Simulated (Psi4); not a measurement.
# SiH$_{4}$: single-point calculation (part 2 of 2)

The same run, continued: SiH$_{4}$, multiplicity 3; CCSD/cc-pVTZ, UHF (Psi4 1.11). The geometry is that of the parent species in another charge or spin state. The geometry comes from this level: PBE0-D4/def2-TZVP.

Geometry of the input (Å):
```
Si -0.0000  0.0000  -0.0001
H  0.9676  -0.6884  0.8909
H  -1.3310  0.0449  0.6560
H  -0.1051  -0.7403  -1.2826
H  0.4685  1.3838  -0.2642
```

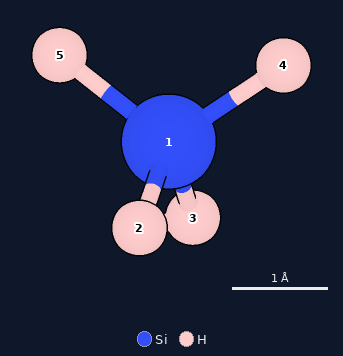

*The structure (ball-and-stick view, seen at a tilt; atoms are numbered from 1 in the order of the input).*

Log, continued:
```
      Computing two-electron integrals...done
      Computed 8206566 non-zero two-electron integrals.
        Stored in file 33.

	Wfn Parameters:
	--------------------
	Wavefunction         = CCSD
	Number of irreps     = 1
	Number of MOs        = 90
	Number of active MOs = 85
	AO-Basis             = NONE
	Semicanonical        = false
	Reference            = UHF
	Print Level          = 1

	IRREP	# MOs	# FZDC	# DOCC	# SOCC	# VIRT	# FZVR
	-----	-----	------	------	------	------	------
	 A	   90	    5	    3	    2	    80	    0
	Transforming integrals...
	IWL integrals will be deleted.
	(OO|OO)...
	Presorting SO-basis two-electron integrals.
	Sorting File: SO Ints (nn|nn) nbuckets = 1
	Constructing frozen core operators
	Starting AA/AB first half-transformation.
	Sorting AA/AB half-transformed integrals.
	Starting BB first half-transformation.
	Sorting BB half-transformed integrals.
	First half integral transformation complete.
	Starting AA second half-transformation.
	Starting AB second half-transformation.
	Starting BB second half-transformation.
	Two-electron integral transformation complete.
	(OO|OV)...
	Starting AA second half-transformation.
	Starting AB second half-transformation.
	Starting BB second half-transformation.
	Two-electron integral transformation complete.
	(OO|VV)...
	Starting AA second half-transformation.
	Starting AB second half-transformation.
	Starting BB second half-transformation.
	Two-electron integral transformation complete.
	(OV|OO)...
	Starting AA/AB first half-transformation.
	Sorting AA/AB half-transformed integrals.
	Starting BB first half-transformation.
	Sorting BB half-transformed integrals.
	First half integral transformation complete.
	Starting AA second half-transformation.
	Starting AB second half-transformation.
	Starting BB second half-transformation.
	Two-electron integral transformation complete.
	(OV|OV)...
	Starting AA second half-transformation.
	Starting AB second half-transformation.
	Starting BB second half-transformation.
	Two-electron integral transformation complete.
	(OV|VV)...
	Starting AA second half-transformation.
	Starting AB second half-transformation.
	Starting BB second half-transformation.
	Two-electron integral transformation complete.
	(VV|OO)...
	Starting AA/AB first half-transformation.
	Sorting AA/AB half-transformed integrals.
	Starting BB first half-transformation.
	Sorting BB half-transformed integrals.
	First half integral transformation complete.
	Starting AA second half-transformation.
	Starting AB second half-transformation.
	Starting BB second half-transformation.
	Two-electron integral transformation complete.
	(VV|OV)...
	Starting AA second half-transformation.
	Starting AB second half-transformation.
	Starting BB second half-transformation.
	Two-electron integral transformation complete.
	(VV|VV)...
	Starting AA second half-transformation.
	Starting AB second half-transformation.
	Starting BB second half-transformation.
	Two-electron integral transformation complete.
	Frozen core energy     =   -299.43245212124197

	Size of irrep 0 of <AB|CD> integrals:      9.986 (MW) /     79.885 (MB)
	Total:                                     9.986 (MW) /     79.885 (MB)

	Size of irrep 0 of <ab|cd> integrals:     11.029 (MW) /     88.232 (MB)
	Total:                                    11.029 (MW) /     88.232 (MB)

	Size of irrep 0 of <Ab|Cd> integrals:     43.034 (MW) /    344.269 (MB)
	Total:                                    43.034 (MW) /    344.269 (MB)

	Size of irrep 0 of <IA|BC> integrals:      2.560 (MW) /     20.480 (MB)
	Total:                                     2.560 (MW) /     20.480 (MB)

	Size of irrep 0 of <ia|bc> integrals:      1.654 (MW) /     13.233 (MB)
	Total:                                     1.654 (MW) /     13.233 (MB)

	Size of irrep 0 of <Ia|Bc> integrals:      2.690 (MW) /     21.517 (MB)
	Total:                                     2.690 (MW) /     21.517 (MB)

	Size of irrep 0 of <iA|bC> integrals:      1.574 (MW) /     12.595 (MB)
	Total:                                     1.574 (MW) /     12.595 (MB)

	Size of irrep 0 of tIjAb amplitudes:       0.098 (MW) /      0.787 (MB)
	Total:                                     0.098 (MW) /      0.787 (MB)

	Nuclear Rep. energy          =     21.27058828497132
	SCF energy                   =   -290.92892701154477
	One-electron energy          =    -21.27129109431423
	Two-electron (AA) energy     =      2.64653515209201
	Two-electron (BB) energy     =      0.79604478447209
	Two-electron (AB) energy     =      5.06164798247433
	Two-electron energy          =      8.50422791903842
	Reference energy             =   -290.92892701154648

	total time  =          8 seconds =       0.13 minutes
            **************************
            *                        *
            *        CCENERGY        *
            *                        *
            **************************

    Nuclear Rep. energy (wfn)     =   21.270588284971325
    SCF energy          (wfn)     = -290.928927011544772
    Reference energy    (file100) = -290.928927011546477

    Input parameters:
    -----------------
    Wave function   =     CCSD
    Reference wfn   =     UHF
    Brueckner       =     No
    Memory (Mbytes) =     1600.0
    Maxiter         =    200
    R_Convergence   =     1.0e-07
    E_Convergence   =     1.0e-09
    Restart         =     Yes
    DIIS            =     Yes
    AO Basis        =     NONE
    ABCD            =     NEW
    Cache Level     =     2
    Cache Type      =     LRU
    Print Level     =     1
    Num. of threads =     1
    # Amps to Print =     10
    Print MP2 Amps? =     No
    Analyze T2 Amps =     No
    Print Pair Ener =     No
    Local CC        =     No
    SCS-MP2         =     False
    SCSN-MP2        =     False
    SCS-CCSD        =     False

MP2 correlation energy -0.1345396530989389
                Solving CC Amplitude Equations
                ------------------------------
  Iter             Energy              RMS        T1Diag      D1Diag    New D1Diag    D2Diag
  ----     ---------------------    ---------   ----------  ----------  ----------   --------
     0        -0.134539653098939    0.000e+00    0.000000    0.000000    0.000000    0.000000
     1        -0.155795212609006    7.351e-02    0.015277    0.000000    0.000000    0.000000
     2        -0.167284358354341    3.815e-02    0.028757    0.000000    0.000000    0.000000
     3        -0.169017316466474    1.767e-02    0.036745    0.000000    0.000000    0.000000
     4        -0.169333330198663    9.532e-03    0.039466    0.000000    0.000000    0.000000
     5        -0.169587352485156    6.485e-03    0.041511    0.000000    0.000000    0.000000
     6        -0.169686011396460    4.195e-03    0.042730    0.000000    0.000000    0.000000
     7        -0.169751436952482    3.146e-03    0.043841    0.000000    0.000000    0.000000
     8        -0.169754485332241    2.874e-03    0.044818    0.000000    0.000000    0.000000
     9        -0.169767972389983    2.784e-03    0.046286    0.000000    0.000000    0.000000
[... 25 lines of further cycles ...]
    35        -0.169725105235648    6.151e-06    0.101042    0.000000    0.000000    0.000000
    36        -0.169725104987220    4.113e-06    0.101081    0.000000    0.000000    0.000000
    37        -0.169725198134197    2.428e-06    0.101102    0.000000    0.000000    0.000000
    38        -0.169725304157848    1.647e-06    0.101133    0.000000    0.000000    0.000000
    39        -0.169725310721301    6.216e-07    0.101141    0.000000    0.000000    0.000000
    40        -0.169725303811516    3.152e-07    0.101142    0.000000    0.000000    0.000000
    41        -0.169725307229178    1.791e-07    0.101143    0.000000    0.000000    0.000000
    42        -0.169725309251632    8.814e-08    0.101143    0.000000    0.000000    0.000000
    43        -0.169725309949522    5.497e-08    0.101143    0.000000    0.000000    0.000000
    44        -0.169725309808395    3.803e-08    0.101143    0.000000    0.000000    0.000000

    Iterations converged.

    Largest TIA Amplitudes:
              4   0        -0.2513330221
              4  10        -0.0413604356
              4   3        -0.0398770263
              0   0        -0.0348690851
              2   0        -0.0287066221
              2   8         0.0240010403
              4   9        -0.0237999284
              4  13        -0.0232241172
              2   2        -0.0191945762
              0  10        -0.0142392057

    Largest Tia Amplitudes:
              2   0        -0.0549620708
              2   2        -0.0366610926
              1   1         0.0261974530
              2  14        -0.0251912654
              0   2         0.0234252951
              2  10         0.0206038373
              2   8        -0.0185567732
              2  12         0.0181492424
              0  12        -0.0172817439
              0   3        -0.0161571726

    Largest TIJAB Amplitudes:
      4   3   4   0         0.0269451643
      4   3   8   4        -0.0248095930
      4   3   9   7        -0.0172995722
      3   2   6   1        -0.0171942668
      4   3   4   2        -0.0170316256
      4   2   4   1        -0.0160557619
      3   1   4   0        -0.0157681117
      4   2   9   5        -0.0155772611
      4   1   9   3        -0.0147340969
      4   3  10   4        -0.0132873677

    Largest Tijab Amplitudes:
      2   0   4   0        -0.0185411855
      2   1   8   1        -0.0184406632
      2   1   9   0         0.0166563419
      1   0   9   0         0.0158806316
      2   0  13   0         0.0124571213
      2   1  11   8         0.0101593727
      1   0   7   3        -0.0080262237
      2   1   2   1         0.0076970917
      2   1   9   4        -0.0075131162
      2   1   7   5        -0.0068727465

    Largest TIjAb Amplitudes:
      4   2   2   0         0.1024658015
      4   2   6   0        -0.0710397433
      1   2   0   0        -0.0632662507
      4   0   2   0        -0.0630504884
      4   2   0   0         0.0625364625
      4   0   8   0         0.0444074551
      4   0   6   0         0.0420816811
      4   2   8   0        -0.0414830604
      1   0   0   0         0.0407994118
      4   2  12   0         0.0405013909

    SCF energy       (wfn)                    = -290.928927011544772
    Reference energy (file100)                = -290.928927011546477

    Opposite-spin MP2 correlation energy      =   -0.114041039713015
    Same-spin MP2 correlation energy          =   -0.020498613385924
    Singles MP2 correlation energy            =   -0.000000000000000
    MP2 correlation energy                    =   -0.134539653098939
      * MP2 total energy                      = -291.063466664645432

    Opposite-spin CCSD correlation energy     =   -0.147242265591363
    Same-spin CCSD correlation energy         =   -0.022483044217032
    Singles CCSD correlation energy           =   -0.000000000000000
    CCSD correlation energy                   =   -0.169725309808395
      * CCSD total energy                     = -291.098652321354848

    Psi4 run time: 0:00:42.13
```

Summary:

| quantity | value |
| --- | --- |
| outcome | converged |
| total energy | −291.098652 hartree |
| SCF energy | −290.928927 hartree |
| MP2 energy | −291.063467 hartree |
| CCSD energy | −291.098652 hartree |
| correlation energy | −0.169725 hartree |
| basis functions | 90 |
| T1 diagnostic | 0.101 |
| ⟨S²⟩ | 2.084 |
| wall time | 43 s |
| peak memory | 0.91 GiB |

Remarks:

Also noted for this run: large T1.

Hardware: one thread of AMD EPYC 9R45 (Zen 5). The host was shared with other jobs.
